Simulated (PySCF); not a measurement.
# C2H6Si (SMILES [H][Si]([H])([H])C=C): PBE/aug-cc-pVDZ

What is the vertical ionisation energy of C2H6Si at PBE/aug-cc-pVDZ? 

The results are computed with PySCF 2.14.0.

### Step 1. The system as given

C2H6Si has 9 atoms, charge 0, and is taken as a singlet. As SMILES, `[H][Si]([H])([H])C=C`. The shape is that of a GFN2-xTB optimisation.

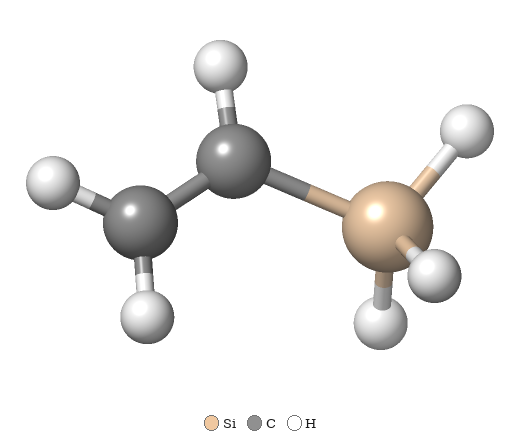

Viewed from a chosen angle; silicon light orange, carbon grey, hydrogen white.

### Step 2. A single-point energy at PBE/aug-cc-pVDZ

File run.py:

```python
# Si(vinyl)H3
from pyscf import gto, dft

mol = gto.M(
    atom=[
    ('Si', (-0.176760, 0.316070, -1.261420)),
    ('C', (-0.191950, 0.308490, 0.622900)),
    ('C', (0.365850, -0.631300, 1.369960)),
    ('H', (-0.690650, 1.127900, 1.127610)),
    ('H', (0.875990, -1.474390, 0.930930)),
    ('H', (0.342230, -0.611560, 2.450050)),
    ('H', (1.205630, 0.321280, -1.746530)),
    ('H', (-0.869240, 1.519950, -1.725950)),
    ('H', (-0.861100, -0.876430, -1.767560)),
],
    basis='aug-cc-pvdz',
    max_memory=1860,
    verbose=3,
    spin=0,
)

myscf = dft.RKS(mol)
myscf.xc = 'pbe'
myscf.grids.level = 3
myscf.conv_tol = 1e-10
myscf.kernel()
if not myscf.converged:
    myscf = myscf.newton().run(myscf.mo_coeff, myscf.mo_occ)

energy = myscf.e_tot
print('E = %.10f Eh' % energy)
```

Command:

```console
$ OMP_NUM_THREADS=1 python run.py
```

Log:

```text
converged SCF energy = -369.006026026815
E = -369.0060260268 Eh
```

It took 13 s on 1 thread of Arm Neoverse V1, shared host; peak memory 0.7 GiB.

### Step 3. The doublet cation at the same level

File job.py:

```python
from pyscf import gto, dft

molecule = gto.Mole()
molecule.atom = '''
Si    -0.176760     0.316070    -1.261420
C     -0.191950     0.308490     0.622900
C      0.365850    -0.631300     1.369960
H     -0.690650     1.127900     1.127610
H      0.875990    -1.474390     0.930930
H      0.342230    -0.611560     2.450050
H      1.205630     0.321280    -1.746530
H     -0.869240     1.519950    -1.725950
H     -0.861100    -0.876430    -1.767560
'''
molecule.max_memory = 1860
molecule.charge = 1
molecule.verbose = 3
molecule.basis = 'aug-cc-pvdz'
molecule.spin = 1
molecule.build()

mf = dft.UKS(molecule)
mf.xc = 'pbe'
mf.conv_tol = 1e-10
mf.grids.level = 3
mf.kernel()
if not mf.converged:
    mf = mf.newton().run(mf.mo_coeff, mf.mo_occ)

etot = mf.e_tot
print('E = %.10f Eh' % etot)
```

Command:

```console
$ OMP_NUM_THREADS=1 python job.py
```

Log:

```text
WARN: HOMO -0.322331945194017 >= LUMO -0.322331945194018

converged SCF energy = -368.638213329902  <S^2> = 0.7528119  2S+1 = 2.0028099
E = -368.6382133299 Eh
```

Run time: 24 s. Hardware: 1 thread of Arm Neoverse V1, shared host; peak memory 0.71 GiB.

### Step 4. Results

At PBE/aug-cc-pVDZ:

| quantity | value |
| --- | --- |
| singlet C2H6Si: total energy | -369.00603 Eh |
| singlet C2H6Si: dipole moment | 0.55 D |
| singlet C2H6Si: HOMO energy | -6.81 eV |
| singlet C2H6Si: LUMO energy | -1.59 eV |
| singlet C2H6Si: HOMO–LUMO gap | 5.22 eV |
| doublet cation: total energy | -368.63821 Eh |
| doublet cation: HOMO energy (highest over α and β) | -13.79 eV |
| doublet cation: LUMO energy (lowest over α and β) | -13.15 eV |
| doublet cation: ⟨S²⟩ | 0.753 |
| vertical ionisation energy (to the doublet cation) | 10.009 eV |

In words: The vertical ionisation energy comes to 10.01 eV (966 kJ/mol). −ε(HOMO) before ionisation, 6.81 eV, is 3.20 eV below this ionisation energy. Mulliken charges (doublet cation) run from -0.66 on Si1 to +0.91 on C3; in a basis this large or diffuse they mean little.
